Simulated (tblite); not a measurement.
Geometry relaxation, with input and output: C$_{6}$H$_{10}$GaNO (part 1 of 4)

C$_{6}$H$_{10}$GaNO, computed with GFN2-xTB geometry optimisation, gas phase (tblite 0.8.0).

It belongs to a series of runs on one base structure; here: H on Ga replaced by OC2H5.

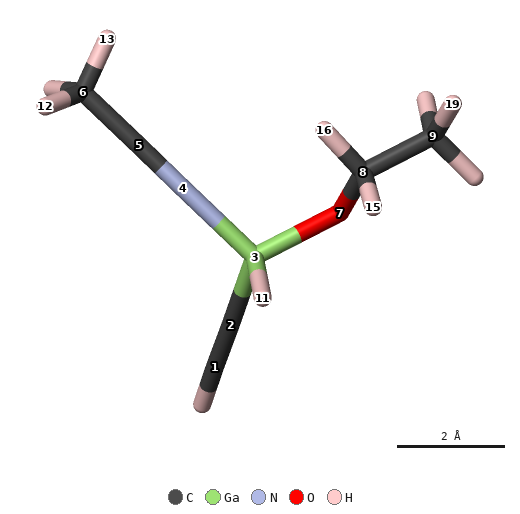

Fig. 1: The structure as given in the input (stick view, seen at a tilt; atoms are numbered from 1 in the order of the input). Sticks mark near contacts.

## Input file
```
{"job": {"kind": "relax", "xc": "GFN2-xTB", "basis": "xTB"}, "charge": 0, "multiplicity": 1}
C      0.877500    -3.940800    -0.936400
C      0.492600    -2.787500    -0.908800
Ga    -0.092600    -0.944300    -0.836000
N      1.354900     0.176300    -0.480900
C      2.255300     0.855700    -0.235400
C      3.390000     1.727600     0.045100
O     -1.370600    -0.748200     0.486100
C     -1.955200     0.523800     0.393300
C     -2.997400     0.672600     1.487700
H      1.191000    -4.945300    -0.963000
H     -0.739800    -0.541800    -2.265900
H      3.793300     2.136900    -0.899100
H      3.060500     2.562600     0.712400
H      4.189800     1.143300     0.559200
H     -2.472700     0.647000    -0.592700
H     -1.199500     1.319800     0.528300
H     -2.521300     0.577600     2.486400
H     -3.789500    -0.107300     1.379300
H     -3.476000     1.681200     1.421200
```

The first line tells a small driver script what to run in tblite; the rest is the geometry in Å.

Hardware: 1 CPU thread, shared host.

Command:
```bash
OMP_NUM_THREADS=1 python <driver script> task.json out
```

## Log
```
step      E/eV     max force
  0    -708.19322    2.688
  1    -708.37824    2.796
  2    -708.46972    3.231
  3    -708.58679    1.456
  4    -708.55978    3.234
  5    -708.63267    0.513
  6    -708.65117    0.414
  7    -708.68001    0.565
  8    -708.69101    0.392
  9    -708.69796    0.227
 10    -708.70375    0.253
 11    -708.70921    0.278
 12    -708.71302    0.210
 13    -708.71700    0.195
 14    -708.72248    0.238
 15    -708.72896    0.353
 16    -708.73516    0.298
 17    -708.74019    0.159
 18    -708.74447    0.176
 19    -708.74886    0.208
 20    -708.75402    0.278
 21    -708.76019    0.277
 22    -708.76740    0.207
 23    -708.77545    0.287
 24    -708.78346    0.292
 25    -708.79091    0.314
 26    -708.79894    0.289
 27    -708.80806    0.223
 28    -708.81691    0.247
 29    -708.82466    0.257
 30    -708.83171    0.230
 31    -708.83883    0.211
 32    -708.84530    0.187
 33    -708.85011    0.193
 34    -708.85344    0.215
 35    -708.85827    0.202
 36    -708.86542    0.224
 37    -708.87300    0.205
 38    -708.87737    0.164
 39    -708.88107    0.115
 40    -708.88440    0.109
 41    -708.88815    0.134
 42    -708.89204    0.167
 43    -708.89646    0.184
 44    -708.90198    0.171
 45    -708.90839    0.181
 46    -708.91414    0.141
 47    -708.91641    0.220
 48    -708.92056    0.189
 49    -708.92338    0.152
 50    -708.93240    0.201
 51    -708.93670    0.195
 52    -708.94566    0.273
 53    -708.95226    0.225
 54    -708.95698    0.378
 55    -708.96509    0.266
 56    -708.97365    0.344
 57    -708.98574    0.417
 58    -708.99493    0.205
 59    -709.00073    0.204
 60    -709.00473    0.275
 61    -709.00903    0.224
 62    -709.01531    0.187
 63    -709.02207    0.185
 64    -709.02621    0.236
 65    -709.02990    0.126
 66    -709.03206    0.147
 67    -709.03512    0.189
 68    -709.03806    0.163
 69    -709.04046    0.107
 70    -709.04196    0.143
 71    -709.04337    0.097
 72    -709.04520    0.125
 73    -709.04826    0.104
 74    -709.05156    0.123
 75    -709.05419    0.146
 76    -709.05694    0.128
 77    -709.05964    0.327
 78    -709.06028    0.424
 79    -709.06348    0.185
 80    -709.06493    0.207
 81    -709.06682    0.099
 82    -709.06888    0.146
 83    -709.06982    0.160
 84    -709.07074    0.099
 85    -709.07124    0.069
 86    -709.07169    0.075
 87    -709.07200    0.063
 88    -709.07222    0.050
 89    -709.07239    0.053
 90    -709.07257    0.078
 91    -709.07280    0.098
 92    -709.07312    0.084
 93    -709.07353    0.088
 94    -709.07397    0.085
 95    -709.07435    0.051
 96    -709.07466    0.090
 97    -709.07492    0.033
 98    -709.07517    0.036
 99    -709.07530    0.019
100    -709.07536    0.016
101    -709.07541    0.023
102    -709.07546    0.016
103    -709.07549    0.013
104    -709.07551    0.009
```

## Trajectory as extended XYZ (Å, eV, eV/Å), 43 of the 105 frames kept, from step=0 to step=104
```
19
Properties=species:S:1:pos:R:3:forces:R:3 step=0 energy=-708.19322
C     0.8775   -3.9408   -0.9364   -0.2870   0.8990   0.0430
C     0.4926   -2.7875   -0.9088    0.7390  -0.9770   0.1730
Ga   -0.0926   -0.9443   -0.8360   -2.3010  -1.2120  -0.6790
N     1.3549    0.1763   -0.4809    1.4510   1.1220   0.3110
C     2.2553    0.8557   -0.2354    0.5070   0.4150   0.0870
C     3.3900    1.7276    0.0451   -0.4420  -0.3690   0.2450
O    -1.3706   -0.7482    0.4861    0.9620   0.0910  -0.5500
C    -1.9552    0.5238    0.3933   -0.6460   0.0610  -0.0160
C    -2.9974    0.6726    1.4877   -0.7940   0.3230   0.5580
H     1.1910   -4.9453   -0.9630   -0.0100  -0.1080  -0.0350
H    -0.7398   -0.5418   -2.2659    0.5040   0.2370   0.5610
H     3.7933    2.1369   -0.8991   -0.2570  -0.1970   0.4240
H     3.0605    2.5626    0.7124    0.2300  -0.6470  -0.5320
H     4.1898    1.1433    0.5592   -0.6040   0.3780  -0.3520
H    -2.4727    0.6470   -0.5927    0.3890   0.1300   0.3820
H    -1.1995    1.3198    0.5283   -0.1010   0.0650  -0.2090
H    -2.5213    0.5776    2.4864   -0.3580  -0.0380  -0.6230
H    -3.7895   -0.1073    1.3793    0.7010   0.6070   0.1440
H    -3.4760    1.6812    1.4212    0.3170  -0.7800   0.0700
19
Properties=species:S:1:pos:R:3:forces:R:3 step=2 energy=-708.46972
C     0.8819   -3.9536   -0.9356   -0.7310   2.2890   0.0870
C     0.5146   -2.7857   -0.8978    0.8790  -1.9950   0.0960
Ga   -0.2095   -1.0094   -0.8717   -0.3180  -0.3780  -0.2960
N     1.4017    0.2130   -0.4730    0.9570   0.7290   0.1560
C     2.3039    0.8940   -0.2246   -2.5200  -1.9160  -0.6480
C     3.3715    1.7119    0.0549    1.4920   1.1360  -0.2100
O    -1.3231   -0.7403    0.4581   -0.3440   0.5750   0.1680
C    -1.9847    0.5276    0.3972    0.6350   0.0620   0.6320
C    -3.0308    0.6859    1.5114    1.2150  -0.5190  -0.7100
H     1.1881   -4.9429   -0.9647    0.2300  -0.7110  -0.0400
H    -0.7133   -0.5282   -2.2374    0.1230   0.3170  -0.1010
H     3.7791    2.1260   -0.8761   -0.0600  -0.0280   0.0510
H     3.0714    2.5306    0.6864   -0.1580   0.3820   0.3290
H     4.1596    1.1613    0.5422    0.3190  -0.2770   0.2580
H    -2.4540    0.6544   -0.5747   -0.2010   0.1270  -0.2620
H    -1.2074    1.3221    0.5170   -0.4240  -0.1040  -0.0850
H    -2.5394    0.5754    2.4570    0.1250  -0.0650   0.5280
H    -3.7570   -0.0785    1.3871   -0.6780  -0.5610   0.0440
H    -3.4627    1.6457    1.4250   -0.5390   0.9390   0.0030
19
Properties=species:S:1:pos:R:3:forces:R:3 step=5 energy=-708.63267
C     0.8792   -3.9460   -0.9347    0.1410  -0.4930  -0.0030
C     0.5273   -2.7968   -0.8921    0.1390   0.1900   0.1460
Ga   -0.2244   -1.0257   -0.8814   -0.2880  -0.3570  -0.1450
N     1.3942    0.2075   -0.4788    0.0640   0.0450  -0.0750
C     2.2873    0.8814   -0.2289   -0.1780  -0.1320  -0.0730
C     3.3920    1.7274    0.0513   -0.0440  -0.0420   0.0540
O    -1.3276   -0.7263    0.4619    0.0410   0.0970   0.0900
C    -1.9714    0.5300    0.4049    0.0250   0.0780  -0.1260
C    -3.0103    0.6781    1.4981   -0.0790   0.0170   0.0610
H     1.1915   -4.9527   -0.9657    0.0310  -0.0480  -0.0160
H    -0.7081   -0.5166   -2.2400    0.0930   0.2870  -0.1380
H     3.7795    2.1276   -0.8793    0.0770   0.0910  -0.1530
H     3.0680    2.5400    0.6943   -0.0070   0.1260   0.0930
H     4.1679    1.1544    0.5489    0.1200  -0.0680   0.0880
H    -2.4569    0.6589   -0.5768   -0.0130   0.1090   0.0400
H    -1.2175    1.3231    0.5146   -0.0360   0.2030  -0.0150
H    -2.5375    0.5732    2.4693   -0.0210  -0.0350   0.0910
H    -3.7703   -0.0893    1.3893   -0.0370  -0.0300   0.0450
H    -3.4729    1.6611    1.4260   -0.0280  -0.0370   0.0350
19
Properties=species:S:1:pos:R:3:forces:R:3 step=7 energy=-708.68001
C     0.8841   -3.9650   -0.9337   -0.1030   0.3380   0.0300
C     0.5546   -2.8030   -0.8759    0.2340  -0.5110   0.0580
Ga   -0.2809   -1.0758   -0.9056    0.0750  -0.0300  -0.0010
N     1.3974    0.2098   -0.4886   -0.3560  -0.2910  -0.1910
C     2.2858    0.8807   -0.2315    0.2880   0.2150   0.0560
C     3.3956    1.7291    0.0546   -0.0590  -0.0380  -0.0390
O    -1.3161   -0.7096    0.4643   -0.0460   0.0130   0.0860
C    -1.9700    0.5388    0.4031   -0.0530   0.1130   0.0930
C    -3.0121    0.6778    1.5010   -0.0290  -0.0190   0.0600
H     1.1965   -4.9655   -0.9679    0.1100  -0.2410  -0.0110
H    -0.6922   -0.4849   -2.2464    0.0130   0.2020  -0.2140
H     3.7814    2.1317   -0.8848    0.0070  -0.0090   0.0870
H     3.0687    2.5460    0.6987    0.0490  -0.0130  -0.0050
H     4.1733    1.1506    0.5546   -0.0150   0.0460  -0.0090
H    -2.4559    0.6715   -0.5721   -0.0890   0.0720  -0.0940
H    -1.2273    1.3402    0.5097    0.0270   0.1970   0.0290
H    -2.5425    0.5689    2.4755   -0.0140  -0.0060   0.0130
H    -3.7726   -0.0909    1.3956   -0.0070  -0.0200   0.0050
H    -3.4778    1.6587    1.4303   -0.0310  -0.0170   0.0460
19
Properties=species:S:1:pos:R:3:forces:R:3 step=10 energy=-708.70375
C     0.8904   -3.9865   -0.9313    0.0850  -0.2380   0.0030
C     0.5839   -2.8230   -0.8583   -0.0600   0.0620   0.0080
Ga   -0.3097   -1.1105   -0.9233    0.1530   0.1390   0.0030
N     1.3935    0.2040   -0.5067    0.1410   0.0660  -0.0310
C     2.2822    0.8780   -0.2371   -0.1270  -0.1000  -0.0720
C     3.3931    1.7273    0.0551   -0.0460  -0.0270   0.0000
O    -1.3134   -0.6937    0.4715   -0.0160   0.0870  -0.0930
C    -1.9727    0.5557    0.4070   -0.0260   0.0530   0.0000
C    -3.0162    0.6771    1.5078   -0.0120   0.0230   0.0040
H     1.2091   -4.9908   -0.9701    0.0520  -0.0450   0.0070
H    -0.6788   -0.4458   -2.2683    0.0410  -0.0070   0.0040
H     3.7839    2.1340   -0.8806   -0.0140  -0.0290   0.0710
H     3.0738    2.5480    0.7008    0.0090  -0.0700  -0.0350
H     4.1747    1.1528    0.5570   -0.0740   0.0320  -0.0380
H    -2.4624    0.6871   -0.5735   -0.0090   0.0360   0.0680
H    -1.2341    1.3688    0.5099   -0.0680   0.0200   0.0430
H    -2.5467    0.5654    2.4821   -0.0050   0.0010  -0.0030
H    -3.7749   -0.0945    1.4000    0.0310  -0.0040  -0.0150
H    -3.4854    1.6559    1.4390   -0.0580   0.0010   0.0740
19
Properties=species:S:1:pos:R:3:forces:R:3 step=12 energy=-708.71302
C     0.8958   -4.0002   -0.9298    0.0740  -0.1400   0.0090
C     0.5878   -2.8360   -0.8544   -0.0980   0.0990  -0.0160
Ga   -0.2895   -1.0993   -0.9227    0.0370   0.0100  -0.0270
N     1.3926    0.1984   -0.5181    0.0980   0.0300  -0.0370
C     2.2775    0.8739   -0.2430   -0.0600  -0.0500  -0.0440
C     3.3854    1.7224    0.0538    0.0070   0.0050   0.0110
O    -1.3181   -0.6852    0.4686    0.0850   0.0980  -0.1650
C    -1.9766    0.5661    0.4089   -0.0040   0.0040  -0.0250
C    -3.0193    0.6786    1.5113   -0.0030   0.0240  -0.0070
H     1.2189   -5.0051   -0.9699    0.0170   0.0250   0.0130
H    -0.6747   -0.4358   -2.2796    0.0940  -0.0720   0.1210
H     3.7844    2.1323   -0.8728   -0.0100   0.0020  -0.0670
H     3.0763    2.5432    0.6991   -0.0840  -0.0030   0.0290
H     4.1693    1.1565    0.5544   -0.0160  -0.0840   0.0230
H    -2.4680    0.6942   -0.5716    0.0070   0.0660   0.0880
H    -1.2387    1.3814    0.5156   -0.0970  -0.0180   0.0230
H    -2.5473    0.5651    2.4841   -0.0090  -0.0060   0.0030
H    -3.7734   -0.0967    1.3989    0.0290   0.0020  -0.0030
H    -3.4924    1.6554    1.4481   -0.0670   0.0090   0.0700
19
Properties=species:S:1:pos:R:3:forces:R:3 step=15 energy=-708.72896
C     0.9120   -4.0257   -0.9239   -0.0680   0.3450   0.0280
C     0.5860   -2.8615   -0.8493   -0.0330  -0.1830  -0.0450
Ga   -0.2598   -1.0919   -0.9311    0.0020  -0.1880   0.0020
N     1.4006    0.1870   -0.5497   -0.1000  -0.1430  -0.0860
C     2.2726    0.8681   -0.2577    0.1870   0.1190   0.0320
C     3.3754    1.7162    0.0529    0.0400   0.0230  -0.0100
O    -1.3065   -0.6516    0.4347    0.0720  -0.0050   0.0100
C    -1.9854    0.5875    0.4118    0.0000   0.0330   0.0080
C    -3.0252    0.6835    1.5182   -0.0100  -0.0580   0.0450
H     1.2407   -5.0296   -0.9674   -0.0020   0.0660   0.0230
H    -0.6460   -0.4275   -2.2780    0.0960  -0.0770   0.0160
H     3.7820    2.1290   -0.8696   -0.0140   0.0140  -0.0610
H     3.0649    2.5333    0.7008   -0.0980   0.0140   0.0340
H     4.1557    1.1472    0.5542    0.0010  -0.0970   0.0390
H    -2.4793    0.7226   -0.5570   -0.1060   0.1070  -0.1180
H    -1.2633    1.4060    0.5292    0.0580   0.1270   0.0300
H    -2.5510    0.5628    2.4882    0.0130  -0.0120   0.0370
H    -3.7664   -0.1005    1.3977   -0.0460  -0.0380   0.0120
H    -3.5166    1.6544    1.4769    0.0100  -0.0470   0.0040
19
Properties=species:S:1:pos:R:3:forces:R:3 step=17 energy=-708.74019
C     0.9248   -4.0374   -0.9179   -0.0290   0.1190   0.0040
C     0.5808   -2.8803   -0.8464   -0.0660  -0.0150  -0.0180
Ga   -0.2496   -1.1087   -0.9421   -0.0090  -0.0540   0.0640
N     1.4114    0.1762   -0.5781    0.0620  -0.0440  -0.0120
C     2.2733    0.8653   -0.2698    0.0470  -0.0160  -0.0300
C     3.3729    1.7145    0.0529   -0.0060  -0.0080  -0.0050
O    -1.2890   -0.6215    0.4070   -0.0530   0.0280   0.1230
C    -1.9914    0.6068    0.4131    0.0030   0.0800  -0.0260
C    -3.0301    0.6830    1.5262    0.0140  -0.0890   0.0180
H     1.2564   -5.0409   -0.9638   -0.0020   0.0930   0.0320
H    -0.6130   -0.4249   -2.2729    0.0590  -0.0810  -0.1240
H     3.7788    2.1279   -0.8728   -0.0040   0.0060   0.0590
H     3.0481    2.5267    0.7047   -0.0120  -0.0450  -0.0310
H     4.1453    1.1319    0.5576   -0.0400   0.0190  -0.0120
H    -2.4938    0.7541   -0.5509   -0.0730   0.0690  -0.0840
H    -1.2815    1.4339    0.5405    0.0750   0.1110   0.0220
H    -2.5539    0.5592    2.4946    0.0230  -0.0260   0.0350
H    -3.7642   -0.1061    1.3989   -0.0560  -0.0560   0.0210
H    -3.5352    1.6495    1.4999    0.0670  -0.0920  -0.0360
19
Properties=species:S:1:pos:R:3:forces:R:3 step=20 energy=-708.75402
C     0.9350   -4.0361   -0.9116    0.0190  -0.1510  -0.0100
C     0.5581   -2.8925   -0.8477   -0.0600   0.1600   0.0570
Ga   -0.2363   -1.1203   -0.9400   -0.1700   0.2200   0.0160
N     1.4315    0.1568   -0.6070    0.1010  -0.0280   0.0240
C     2.2800    0.8581   -0.2872   -0.0920  -0.1280  -0.0650
C     3.3683    1.7108    0.0519   -0.0310  -0.0260  -0.0020
O    -1.2800   -0.5866    0.3937   -0.0450   0.0950  -0.0020
C    -1.9970    0.6360    0.4102   -0.0110   0.0120   0.0260
C    -3.0321    0.6705    1.5348    0.0240   0.0100  -0.0410
H     1.2716   -5.0356   -0.9545    0.0350   0.0080   0.0220
H    -0.5716   -0.4429   -2.2842    0.0360  -0.0970  -0.1160
H     3.7762    2.1287   -0.8690    0.0520   0.0410   0.0480
H     3.0277    2.5140    0.7051    0.0180  -0.0120  -0.0080
H     4.1300    1.1184    0.5598    0.0220   0.0610   0.0030
H    -2.5158    0.7947   -0.5526    0.1050   0.0050   0.1300
H    -1.2912    1.4728    0.5549   -0.0920  -0.0500  -0.0330
H    -2.5525    0.5507    2.5041    0.0150  -0.0740  -0.0530
H    -3.7677   -0.1199    1.4027    0.0740  -0.0270   0.0120
H    -3.5442    1.6315    1.5176    0.0000  -0.0190  -0.0080
```

Cost: the GFN2-xTB geometry optimisation behind this (19 atoms in its input) took 1.5 s of wall time on one thread of Arm Neoverse N1, with a peak memory of 0.18 GiB. The machine was shared, so the time is rough.
